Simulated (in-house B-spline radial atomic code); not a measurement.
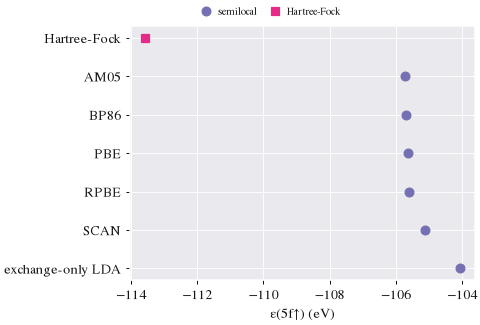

The neptunium ion Np⁸⁺; electrons: [Xe] 4f14 5d10 5f1 6s2 6p4 (high spin). All runs are scalar-relativistic, spin-polarised and spherical, computed with an in-house B-spline radial code (spin-free X2C). Hartree-Fock is the average over the configuration. The plot shows the eigenvalue (eV) of the 5f up orbital by 7 methods.

How much do the methods differ, and in which order?

The deepest is Hartree-Fock (−113.6) and the shallowest exchange-only LDA (−104.1), a spread of 9.49 eV. In order (eV): Hartree-Fock (−113.6), AM05 (−105.7), BP86 (−105.7), PBE (−105.6), RPBE (−105.6), SCAN (−105.1), exchange-only LDA (−104.1). On the whole, exact exchange removes self-interaction and deepens occupied levels.

Cost: 7 timed runs behind this took 0.38 to 0.72 s of wall time each (median 0.38 s), on one thread (processor not recorded).
